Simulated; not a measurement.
**Work function of Au(111): what the settings cost and change**

Aim: the numerical settings behind the work function of Au(111), with the cost of each.

Program: an electronic-structure code. Level of theory: plane-wave DFT, PBE, built-in PAW. Results are calculated unless marked as measured.

### 1. The structure

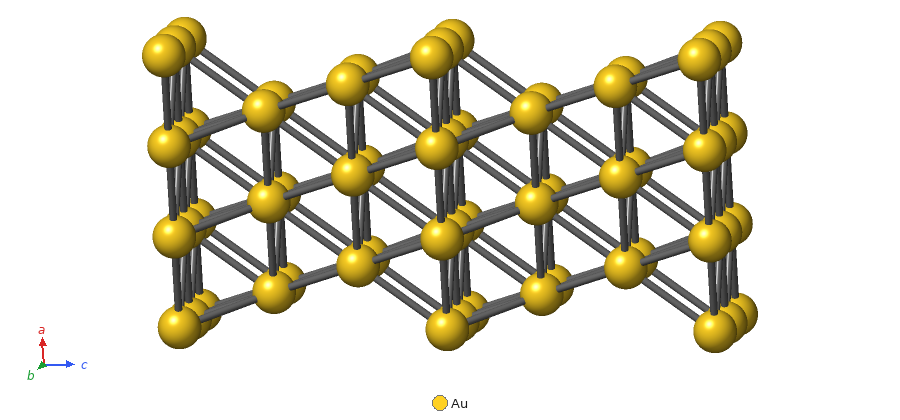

The cell as given, from the side, with the c axis across the page (gold yellow). 3×2×1 cells are drawn. Some periodic images of atoms are drawn too.

The cell holds 7 atoms: 7 Au. Its edges and angles: a = 2.885 Å, b = 2.885 Å, c = 32.134 Å, α = 90.0°, β = 90.0°, γ = 60.0°. Vacuum lies along c.

### 2. Slab, setting cutoff 200 eV

A work function rests on the faint tail of the density, so the SCF threshold is tight. The cutoff is raised first; then mesh and smearing are varied at the default cutoff.

File input.yaml:

```yaml
crystal:
  lattice:
    - [2.8849956672, 0.0, 0.0]
    - [1.4424978336, 2.4984795376, 0.0]
    - [0.0, 0.0, 32.1335345898]
  atoms:
    - { symbol: Au, position: [0.0, 0.0, 0.2800812334] }
    - { symbol: Au, position: [0.3333333333, 0.3333333333, 0.3533874889] }
    - { symbol: Au, position: [0.6666666667, 0.6666666667, 0.4266937445] }
    - { symbol: Au, position: [0.0, 0.0, 0.5] }
    - { symbol: Au, position: [0.3333333333, 0.3333333333, 0.5733062555] }
    - { symbol: Au, position: [0.6666666667, 0.6666666667, 0.6466125111] }
    - { symbol: Au, position: [0.0, 0.0, 0.7199187666] }
kpoints:
  mp_grid: { grid: [16, 16, 1] }
hamiltonian:
  xc: pbe
scf:
  occupations: { method: fermi_dirac, width: 0.1 }
  convergence: { dr2_threshold: 1.0e-09 }
efield:
  axis: 3
  dipole_correction: true
  ramp_position: 0.97
  ramp_width: 0.06
basis:
  ecutwfc: "200 eV"
output:
  write_potential: true
  write_density: true
  volumetric_format: npy
  elf: true
```

On the command line:

```
$ dft run input.yaml --threads 2 --pin off --max-ram 3072MiB --backend cpu --events-out ev --progress --plain --runs-dir out
```

Numbers of over 12 decimals in the logs are rounded to 6 here.

Log:

```text
Warning: basis.ecutwfc = 200 eV is below the records' recommended 420 eV, and the density's cutoff is lower with it unless basis.ecutrho_ratio is high enough to keep the records' density cutoff: compare with a run at a higher cutoff
Engine: dft, aarch64-unknown-linux-gnu
Pseudopotentials: kind: paw
Pseudopotential: Au, paw, valence charge 19, recommended cutoff 420 eV (normal), Au.paw
Functional definition: PBE
  parameter kappa = 0.804
  parameter beta = 0.066725
  exchange = pbe_x(kappa = kappa, mu = beta*pi^2/3)
  correlation = pbe_c(beta = beta)
Crystal: 7 atoms, lattice volume = 231.622 Å³
Basis set: ecut = 200 eV, 1509 PW (Γ)
Bands: 80, of which v1, the nominal top of the filled ones, is band 67 counted from 1 (66 counted from 0)
Symmetry: 6 space group operations
k-points: 30 of 256 (time reversal used)
Non-local potential: Au, projectors of the file, l = 0: 3, l = 1: 2, l = 2: 2, l = 3: 1
PAW form: soft (Blöchl's): semilocal exchange-correlation on the pseudo side does not see the compensation charge
PAW one-centre angular grid: Au, 590 points (default); XC on 64 Gauss nodes
Initial density: superposition of atomic densities (neutral atoms: chi_scale 0, normalization atom), corrected by the library's trained network
Initial wavefunctions: pseudopotential atomic-orbital guess
Functional: x = pbe(κ = 0.804, μ = 0.219515), c = pbe(β = 0.066725)
SCF iter   1: F=—  HF=-91982.567787 eV  |F-HF|=—  |Δ(HF+E_count)|=         —  Δρ=1.02e-1  dr2=1.61e1  ethr=1.77e-3  p=0.000 e·Å  D=3.60e-13 V/Å  ΔV_dip=-0.00 eV  dr2_dipole=4.40e-7  V_vac-E_F(+/−)=3.99/3.99 eV  ⟨swp⟩=7.1  Hψ=9299  notcnv=0  defer=59
efield: sawtooth ramp at fractional position 0.9700 (set: `efield.ramp_position`, or a place that a band, a saddle search or an elastic batch's reference lends), width 0.0600; the density the first Hamiltonian is built on has a dipole p = 0.000 e·Å; the dipole correction subtracts the counter field D = 3.60e-13 V/Å, which shifts the + side's vacuum level by -0.00 eV against the − side's; the planar-averaged density in the ramp window peaks in size at 2.9e-5 e/Å³
preconditioner: auto → LDOS  [metal: Δε(μ)=0.068 eV  Ē_g=9.216 eV  σ=0.100 eV  W_gap=0.17  n_scr=24 (ndim 8)  ℏωp=21.4 eV  f_vac=0.459  D(μ)=2.83/eV (n_scr^D=14)  β→1.0]
SCF iter   2: F=—  HF=-91981.234176 eV  |F-HF|=—  |Δ(HF+E_count)|=    1.33e0  Δρ=7.59e-2  dr2=1.29e1  ethr=1.77e-3  p=0.000 e·Å  D=6.56e-6 V/Å  ΔV_dip=-0.00 eV  dr2_dipole=2.17e-7  V_vac-E_F(+/−)=5.66/5.66 eV  ⟨swp⟩=3.0  Hψ=6454  notcnv=0  defer=121
SCF iter   3: F=—  HF=-91976.546447 eV  |F-HF|=—  |Δ(HF+E_count)|=    4.69e0  Δρ=5.68e-3  dr2=2.96e-2  ethr=1.77e-3  p=-0.000 e·Å  D=-5.09e-6 V/Å  ΔV_dip=0.00 eV  dr2_dipole=9.65e-8  V_vac-E_F(+/−)=5.52/5.52 eV  ⟨swp⟩=2.5  Hψ=5442  notcnv=0  defer=115
SCF iter   4: F=—  HF=-91976.530362 eV  |F-HF|=—  |Δ(HF+E_count)|=   1.61e-2  Δρ=1.27e-3  dr2=1.06e-2  ethr=2.22e-5  p=0.000 e·Å  D=2.03e-6 V/Å  ΔV_dip=-0.00 eV  dr2_dipole=8.30e-10  V_vac-E_F(+/−)=5.58/5.59 eV  ⟨swp⟩=2.7  Hψ=5065  notcnv=0  defer=115
SCF iter   5: F=—  HF=-91976.528415 eV  |F-HF|=—  |Δ(HF+E_count)|=   1.95e-3  Δρ=4.81e-4  dr2=1.62e-3  ethr=8.01e-6  p=-0.000 e·Å  D=-6.22e-7 V/Å  ΔV_dip=0.00 eV  dr2_dipole=6.51e-13  V_vac-E_F(+/−)=5.62/5.63 eV  ⟨swp⟩=2.2  Hψ=3589  notcnv=0  defer=115
SCF iter   6: F=—  HF=-91976.528135 eV  |F-HF|=—  |Δ(HF+E_count)|=   2.80e-4  Δρ=9.32e-5  dr2=5.54e-5  ethr=1.21e-6  p=-0.000 e·Å  D=-2.68e-7 V/Å  ΔV_dip=0.00 eV  dr2_dipole=1.67e-11  V_vac-E_F(+/−)=5.62/5.62 eV  ⟨swp⟩=2.4  Hψ=3639  notcnv=0  defer=115
SCF iter   7: F=—  HF=-91976.528133 eV  |F-HF|=—  |Δ(HF+E_count)|=   2.31e-6  Δρ=2.80e-5  dr2=4.57e-6  ethr=4.17e-8  p=-0.000 e·Å  D=-1.04e-7 V/Å  ΔV_dip=0.00 eV  dr2_dipole=2.75e-12  V_vac-E_F(+/−)=5.62/5.62 eV  ⟨swp⟩=2.1  Hψ=3493  notcnv=0  defer=115
SCF iter   8: F=—  HF=-91976.528134 eV  |F-HF|=—  |Δ(HF+E_count)|=   9.08e-7  Δρ=7.74e-6  dr2=1.21e-7  ethr=3.44e-9  p=-0.000 e·Å  D=-7.11e-8 V/Å  ΔV_dip=0.00 eV  dr2_dipole=1.10e-14  V_vac-E_F(+/−)=5.62/5.62 eV  ⟨swp⟩=2.0  Hψ=3583  notcnv=0  defer=115
SCF iter   9: F=—  HF=-91976.528134 eV  |F-HF|=—  |Δ(HF+E_count)|=   1.35e-7  Δρ=1.67e-6  dr2=9.60e-9  ethr=9.06e-11  p=-0.000 e·Å  D=-2.21e-8 V/Å  ΔV_dip=0.00 eV  dr2_dipole=3.25e-13  V_vac-E_F(+/−)=5.62/5.62 eV  ⟨swp⟩=2.7  Hψ=4747  notcnv=0  defer=115
SCF iter  10: F=—  HF=-91976.528134 eV  |F-HF|=—  |Δ(HF+E_count)|=   1.25e-8  Δρ=5.25e-7  dr2=1.58e-9  ethr=1.00e-12  p=-0.000 e·Å  D=-4.54e-9 V/Å  ΔV_dip=0.00 eV  dr2_dipole=3.31e-14  V_vac-E_F(+/−)=5.62/5.62 eV  ⟨swp⟩=13.4  Hψ=8955  notcnv=0
SCF iter  11: F=-91976.528134 eV  HF=-91976.528134 eV  |F-HF|=1.89e-10  |Δ(HF+E_count)|=  1.46e-10  Δρ=1.82e-7  dr2=2.05e-10  ethr=1.00e-12  p=-0.000 e·Å  D=-2.77e-9 V/Å  ΔV_dip=0.00 eV  dr2_dipole=1.24e-15  V_vac-E_F(+/−)=5.62/5.62 eV  ⟨swp⟩=2.3  Hψ=4661  notcnv=0
WARN: efield: at this solve's end the planar-averaged density reaches 1.19e-4 e/Å³ inside the ramp window [0.9389, 0.0611] (bound 1e-5 e/Å³); by the running means of the window's planes the mean density over a ramp is at most 1.04e-4 e/Å³, which is held to the bound (the quickstart, § The vacuum guard, A window that rings); the window's nearer edge stands 7.04 Å from this solve's nearest atom along the axis. Its work [...]
SCF 1 converged in 11 iterations: F = -91976.528134 eV  dr2 = 2.05e-10
  greatest PAW one-centre occupation: 1.030 electrons in one spin orbital (limit 2), on the Au atom at site 0 (counted from 0), in its partial waves of l = 1
WARN: The output density's exchange-correlation potential varies sharply where the density is thin. Do not read a vacuum level from v_tot or v_xc, or from such a field of the output density. On a cell that repeats whose density bears no net charge and no dipole along the vacuum's axis use v_es (v_loc + v_h of the components); under efield.dipole_correction with no amplitude use v_es + v_field, which holds any externa [...]
SCF converged after 11 iterations
Free energy (F): -91976.528134 eV
Harris-Foulkes:  -91976.528134 eV  (|F-HF|=1.89e-10)
Internal energy: -91976.450959 eV  (E = F + TS)
E sigma→0 (E₀):  -91976.489547 eV
Entropy (-TS):   -0.077174 eV (-11.025 meV/atom)
Fermi energy:    8.023171 eV
Dipole field:    D = -0.000000 V/Å  (p = -0.000000 e·Å, saw-weighted, corrected)
Work function:   Φ+ = 5.6186 eV (in doubt: plateau slope 3.3e-2 eV/Å)   Φ− = 5.6239 eV (in doubt: plateau slope 3.0e-2 eV/Å)
Levels:          The Fermi level and band energies are counted from a zero that moves with the ramp; work functions are not
Vacuum region:   at the solve's end the planar-averaged density reaches 1.19e-4 e/Å³ inside the ramp window [0.9389, 0.0611] (bound 1e-5 e/Å³); by the running means of the window's planes the mean density over a ramp is at most 1.04e-4 e/Å³, which is held to the bound (the quickstart, § The vacuum guard, A window that rings)
--- Per-component energies (eV) ---
  E_band       = -3240.807126
  E_kinetic    = 4431.556722
  E_local      = -297956.585881  (includes V_loc(G=0)·N_el)
  E_nonlocal   = 316.588202
  E_hartree    = 147201.332495
  E_xc         = -1640.230909
  E_vxc        = -1984.004018  (∫ρ·V_xc dr)
  E_paw        = -67856.007662  (= ΣΔE_a)
  E_vpaw       = -2451.034338  (= ΣTr[D̂ρ^β])
  E_aug_tail   = -0.000545  (compensation charges beyond the density's cutoff)
  E_efield     = 0.000000  (sawtooth field / dipole correction)
  E_vefield    = 0.000000  (∫n·V_field dr)
  E_ewald      = 123526.896619
  E_smearing   = -0.077174  (= −TS)
  E_closure    = -0.000000  (closes the sum)
  Σ components = -91976.528134   (vs F -91976.528134, Δ=0.00e0)
--- Band table (eV; the first three rows and the last of 30) ---
  k-point 0: bands = [... 63 lower, 5.4152, 5.6535, 5.6996, 5.6996, 5.7839, 5.7839, 7.4875, 8.0929, ... 9 higher]
  k-point 1: bands = [... 63 lower, 5.3729, 5.4965, 5.6378, 5.6746, 5.7553, 6.2703, 7.7671, 8.4535, ... 9 higher]
  k-point 2: bands = [... 63 lower, 5.3766, 5.4273, 5.6916, 5.7635, 5.9890, 6.9222, 8.3575, 9.3388, ... 9 higher]
  k-point 29: bands = [... 63 lower, 9.9823, 10.4560, 11.0690, 11.1551, 11.1771, 11.5390, 11.5871, 12.4793, ... 9 higher]
```

Wall time 89 s (2 threads of Arm Neoverse N1, shared host); peak memory 0.45 GiB.

This step gave:

```
energy at zero smearing   : -91976.4895 eV
work function, upper face : 5.619 eV
```

Running mean over 2.356 Å of the planar mean; the ramp of the sawtooth is left out. The electron's electrostatic potential energy less the Fermi level by z:

| z (Å) | electron's electrostatic potential energy less the Fermi level (eV) |
| --- | --- |
| 4 | 5.51 |
| 6 | 5.26 |
| 8 | -3.46 |
| 10 | -8.74 |
| 12 | -8.90 |
| 14 | -8.88 |
| 16 | -8.90 |
| 18 | -8.88 |
| 20 | -8.89 |
| 22 | -8.76 |
| 24 | -4.66 |
| 26 | 5.22 |
| 28 | 5.50 |

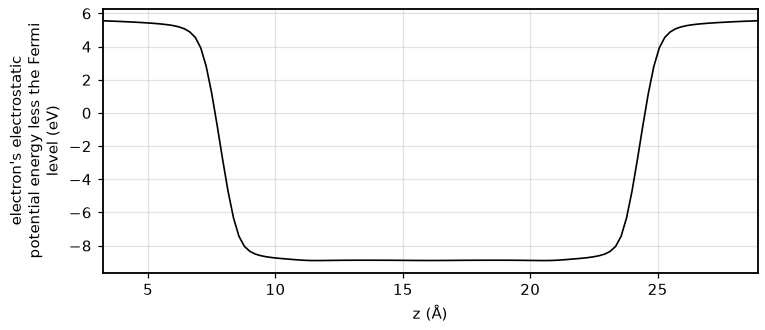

Electron's electrostatic potential energy less the Fermi level against z.

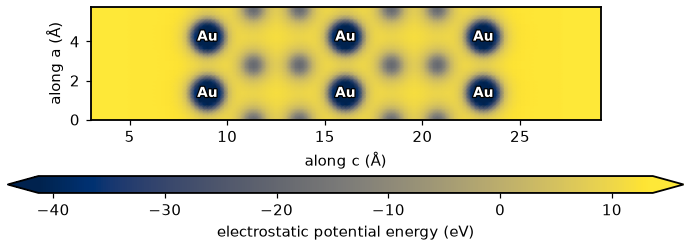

Electrostatic potential energy in the ca plane at fractional y = 0.000, with atoms of Au within 0.2 Å of it. With pseudopotentials it is smooth inside the atoms' cores, unlike the true potential. The map starts off the cell's origin, so that atoms lie inside it. The far vacuum is left out of the map.

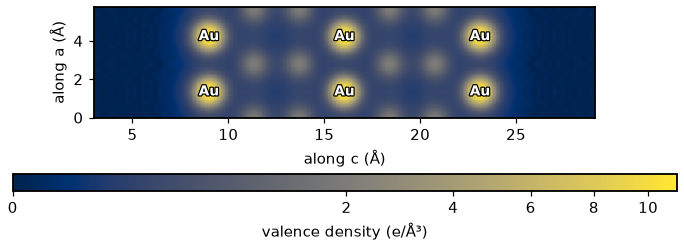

Valence density in the ca plane at fractional y = 0.000, with atoms of Au within 0.2 Å of it. It is the smooth field of the valence electrons, not physical close to the nuclei. The map starts off the cell's origin, so that atoms lie inside it. The colour scale is stretched toward low values. The far vacuum is left out of the map.

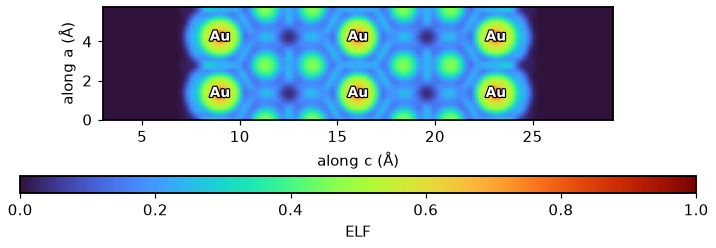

ELF in the ca plane at fractional y = 0.000, with atoms of Au within 0.2 Å of it. It is the smooth field of the valence electrons, not physical close to the nuclei. The map starts off the cell's origin, so that atoms lie inside it. The far vacuum is left out of the map.

The work function is 5.619 eV. The program marks this work function as in doubt.

### 3. Run

input.yaml, as its differences from that of step 2:

```diff
@@ -26,3 +26,3 @@
 basis:
-  ecutwfc: "200 eV"
+  ecutwfc: "300 eV"
 output:
@@ -31,2 +31 @@
   volumetric_format: npy
-  elf: true
```

Log:

```text
[...]
Crystal: 7 atoms, lattice volume = 231.622 Å³
Basis set: ecut = 300 eV, 2653 PW (Γ)
Bands: 80, of which v1, the nominal top of the filled ones, is band 67 counted from 1 (66 counted from 0)
Symmetry: 6 space group operations
k-points: 30 of 256 (time reversal used)
[...]
k-point 0: bands = [... 63 lower, 5.6958, 5.6958, 6.0035, 6.0035, 6.1253, 6.1253, 7.4591, 7.9640, ... 9 higher]
  k-point 1: bands = [... 63 lower, 5.6987, 5.7653, 5.8920, 6.0069, 6.1346, 6.4206, 7.7731, 8.3751, ... 9 higher]
  k-point 2: bands = [... 63 lower, 5.5926, 5.7045, 6.0158, 6.1460, 6.1518, 7.0521, 8.4094, 9.2653, ... 9 higher]
  k-point 29: bands = [... 63 lower, 10.0091, 10.4863, 11.1369, 11.1631, 11.1735, 11.5963, 11.6373, 12.4219, ... 9 higher]
[key lines of the parts left out:]
SCF converged after 10 iterations
Free energy (F): -92043.833875 eV
Fermi energy:    8.094327 eV
Dipole field:    D = -0.000000 V/Å  (p = -0.000000 e·Å, saw-weighted, corrected)
Work function:   Φ+ = 5.1654 eV   Φ− = 5.1654 eV
```

It took 2.2 min on 2 threads; peak memory 0.6 GiB; 99 s of CPU time.

The work function is 5.165 eV, -0.453 eV from the run “cutoff 200 eV”, at 1.6 times its CPU time.

### 4. Slab

input.yaml, as its differences from that of step 3:

```diff
@@ -26,3 +26,3 @@
 basis:
-  ecutwfc: "300 eV"
+  ecutwfc: "420 eV"
 output:
```

Log:

```text
[...]
Crystal: 7 atoms, lattice volume = 231.622 Å³
Basis set: ecut = 420 eV, 4535 PW (Γ)
Bands: 80, of which v1, the nominal top of the filled ones, is band 67 counted from 1 (66 counted from 0)
Symmetry: 6 space group operations
k-points: 30 of 256 (time reversal used)
[...]
k-point 0: bands = [... 63 lower, 5.7075, 5.7075, 6.0153, 6.0153, 6.1398, 6.1398, 7.4564, 7.9567, ... 9 higher]
  k-point 1: bands = [... 63 lower, 5.7102, 5.7738, 5.9015, 6.0189, 6.1463, 6.4270, 7.7724, 8.3677, ... 9 higher]
  k-point 2: bands = [... 63 lower, 5.6015, 5.7150, 6.0281, 6.1545, 6.1640, 7.0564, 8.4089, 9.2586, ... 9 higher]
  k-point 29: bands = [... 63 lower, 10.0061, 10.4809, 11.1319, 11.1549, 11.1650, 11.5904, 11.6304, 12.4100, ... 9 higher]
[key lines of the parts left out:]
SCF converged after 10 iterations
Free energy (F): -92044.560579 eV
Fermi energy:    8.094653 eV
Dipole field:    D = -0.000000 V/Å  (p = -0.000000 e·Å, saw-weighted, corrected)
Work function:   Φ+ = 5.1636 eV   Φ− = 5.1635 eV
```

Wall time 2.3 min (2 threads); peak memory 0.83 GiB; 2.4 min of CPU time.

The work function is 5.164 eV, -0.455 eV from the run “cutoff 200 eV”, at 2.3 times its CPU time.

### 5. Run

input.yaml, as its differences from that of step 4:

```diff
@@ -26,3 +26,3 @@
 basis:
-  ecutwfc: "420 eV"
+  ecutwfc: "600 eV"
 output:
```

Log:

```text
[...]
Crystal: 7 atoms, lattice volume = 231.622 Å³
Basis set: ecut = 600 eV, 7689 PW (Γ)
Bands: 80, of which v1, the nominal top of the filled ones, is band 67 counted from 1 (66 counted from 0)
Symmetry: 6 space group operations
k-points: 30 of 256 (time reversal used)
[...]
k-point 0: bands = [... 63 lower, 5.7075, 5.7075, 6.0153, 6.0153, 6.1398, 6.1398, 7.4562, 7.9564, ... 9 higher]
  k-point 1: bands = [... 63 lower, 5.7102, 5.7737, 5.9015, 6.0189, 6.1463, 6.4269, 7.7721, 8.3674, ... 9 higher]
  k-point 2: bands = [... 63 lower, 5.6014, 5.7149, 6.0280, 6.1544, 6.1640, 7.0562, 8.4087, 9.2583, ... 9 higher]
  k-point 29: bands = [... 63 lower, 10.0057, 10.4805, 11.1315, 11.1545, 11.1646, 11.5899, 11.6300, 12.4096, ... 9 higher]
[key lines of the parts left out:]
SCF converged after 10 iterations
Free energy (F): -92044.569911 eV
Fermi energy:    8.094414 eV
Dipole field:    D = -0.000001 V/Å  (p = -0.000001 e·Å, saw-weighted, corrected)
Work function:   Φ+ = 5.1636 eV   Φ− = 5.1636 eV
```

The job ended after 3.3 min (2 threads; peak memory 1.2 GiB).

The work function is 5.164 eV, +0.000 eV from the run “cutoff 420 eV”, at 1.6 times its CPU time.

### 6. Slab

input.yaml, as its differences from that of step 5:

```diff
@@ -14,3 +14,3 @@
 kpoints:
-  mp_grid: { grid: [16, 16, 1] }
+  mp_grid: { grid: [3, 3, 1] }
 hamiltonian:
@@ -25,4 +25,2 @@
   ramp_width: 0.06
-basis:
-  ecutwfc: "600 eV"
 output:
```

Log:

```text
[...]
Crystal: 7 atoms, lattice volume = 231.622 Å³
Basis set: ecut = 420 eV, 4535 PW (Γ)
Bands: 80, of which v1, the nominal top of the filled ones, is band 67 counted from 1 (66 counted from 0)
Symmetry: 6 space group operations
k-points: 3 of 9 (time reversal used)
[...]
Work function:   Φ+ = 5.4501 eV   Φ− = 5.4500 eV
[...]
--- Band table (eV) ---
  k-point 0: bands = [... 63 lower, 5.7837, 5.7837, 6.2822, 6.2822, 6.3155, 6.3155, 7.5678, 8.0487, ... 9 higher]
  k-point 1: bands = [... 63 lower, 6.2626, 6.4696, 6.4889, 6.6587, 7.8868, 9.2427, 10.6497, 12.7439, ... 9 higher]
  k-point 2: bands = [... 63 lower, 10.7487, 10.7493, 10.7493, 11.3008, 11.3008, 11.5525, 11.9059, 12.7539, ... 9 higher]
[key lines of the parts left out:]
SCF converged after 11 iterations
Free energy (F): -92046.257172 eV
Fermi energy:    7.685858 eV
Dipole field:    D = -0.000001 V/Å  (p = -0.000001 e·Å, saw-weighted, corrected)
```

Elapsed: 19 s, on 2 threads; peak memory 0.47 GiB; 15 s of CPU time.

The work function is 5.450 eV, +0.287 eV from the run “cutoff 420 eV”, at 0.10 times its CPU time.

### 7. Slab

input.yaml, as its differences from that of step 6:

```diff
@@ -14,3 +14,3 @@
 kpoints:
-  mp_grid: { grid: [3, 3, 1] }
+  mp_grid: { grid: [5, 5, 1] }
 hamiltonian:
```

Log:

```text
[...]
Crystal: 7 atoms, lattice volume = 231.622 Å³
Basis set: ecut = 420 eV, 4535 PW (Γ)
Bands: 80, of which v1, the nominal top of the filled ones, is band 67 counted from 1 (66 counted from 0)
Symmetry: 6 space group operations
k-points: 5 of 25 (time reversal used)
[...]
k-point 0: bands = [... 63 lower, 5.7400, 5.7400, 6.1332, 6.1332, 6.1986, 6.1986, 7.5163, 8.0034, ... 9 higher]
  k-point 1: bands = [... 63 lower, 5.7523, 5.8716, 6.1455, 6.2349, 6.7084, 7.8112, 9.2623, 10.5740, ... 9 higher]
  k-point 2: bands = [... 63 lower, 6.5843, 6.6462, 6.8014, 7.4459, 8.7039, 10.1168, 11.4870, 12.1351, ... 9 higher]
  k-point 4: bands = [... 63 lower, 9.7095, 9.7627, 10.0692, 10.3020, 10.7177, 11.0244, 11.4620, 11.8222, ... 9 higher]
[key lines of the parts left out:]
SCF converged after 11 iterations
Free energy (F): -92044.942152 eV
Fermi energy:    7.796450 eV
Dipole field:    D = 0.000000 V/Å  (p = 0.000000 e·Å, saw-weighted, corrected)
Work function:   Φ+ = 5.4139 eV   Φ− = 5.4139 eV
```

The job ended after 30 s (2 threads; peak memory 0.49 GiB).

The work function is 5.414 eV, +0.250 eV from the run “cutoff 420 eV”, at 0.17 times its CPU time.

### 8. Run

input.yaml, as its differences from that of step 7:

```diff
@@ -14,3 +14,3 @@
 kpoints:
-  mp_grid: { grid: [5, 5, 1] }
+  mp_grid: { grid: [11, 11, 1] }
 hamiltonian:
```

Log:

```text
[...]
Crystal: 7 atoms, lattice volume = 231.622 Å³
Basis set: ecut = 420 eV, 4535 PW (Γ)
Bands: 80, of which v1, the nominal top of the filled ones, is band 67 counted from 1 (66 counted from 0)
Symmetry: 6 space group operations
k-points: 16 of 121 (time reversal used)
[...]
k-point 0: bands = [... 63 lower, 5.6849, 5.6849, 6.0253, 6.0253, 6.1261, 6.1261, 7.4623, 7.9553, ... 9 higher]
  k-point 1: bands = [... 63 lower, 5.6613, 5.6903, 5.9480, 6.0322, 6.1385, 6.6811, 8.0477, 8.7313, ... 9 higher]
  k-point 2: bands = [... 63 lower, 5.6965, 5.7594, 6.0458, 6.1684, 6.5387, 7.5995, 9.0245, 10.2139, ... 9 higher]
  k-point 15: bands = [... 63 lower, 10.2333, 10.2372, 10.7170, 10.7893, 11.3527, 11.4917, 11.7171, 12.0153, ... 9 higher]
[key lines of the parts left out:]
SCF converged after 10 iterations
Free energy (F): -92044.575784 eV
Fermi energy:    8.102756 eV
Dipole field:    D = 0.000000 V/Å  (p = 0.000000 e·Å, saw-weighted, corrected)
Work function:   Φ+ = 5.1777 eV   Φ− = 5.1777 eV
```

Wall time 84 s (2 threads); peak memory 0.63 GiB.

The work function is 5.178 eV, +0.014 eV from the run “cutoff 420 eV”, at 0.56 times its CPU time.

(Continued in part 2 of 2.)

[Logs are printed without paths, hosts, clocks, repeated set-up lines and the standing remarks that a program may print on its own settings, such as how far it seeks lower states.]

[Hosts, paths, dates, database ids (printed as entryN), source tags and the programs' standing remarks are cut or masked in the printed files.]

[Maps of the electrostatic potential energy from the program leave out the sawtooth potential of an applied field or a dipole correction, so their vacuum need not be flat; planar profiles and work functions include it.]
